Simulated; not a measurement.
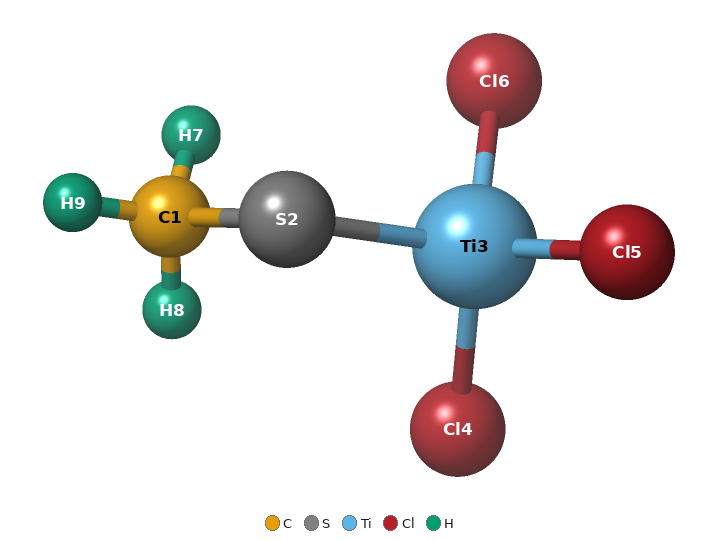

Atoms carry their numbers in the input. Charge 0, singlet. The geometry was computed by an optimisation with PBE0-D4/def2-TZVP.

> How are the neighbours of atom 2 arranged?

S2 has 2 neighbours (C1 at 1.82, Ti3 at 2.23 Å); the arrangement is bent.

> What is the geometry at Ti3?

Ti3 has 4 neighbours (S2 at 2.23, Cl4 at 2.18, Cl5 at 2.17, Cl6 at 2.18 Å); the arrangement is tetrahedral.

> How are the neighbours of atom 1 arranged?

C1 has 4 neighbours (S2 at 1.82, H7 at 1.09, H8 at 1.09, H9 at 1.09 Å); the arrangement is tetrahedral.

> What is the dihedral angle C1–S2–Ti3–Cl6?

59° in size, that is gauche.

Time and hardware: a run of the PBE0-D4/def2-TZVP relaxation behind this (9 atoms in its input) needed 28 s of wall time on 8 threads of Arm Neoverse V2. The host was shared with other jobs. The program was a development build.
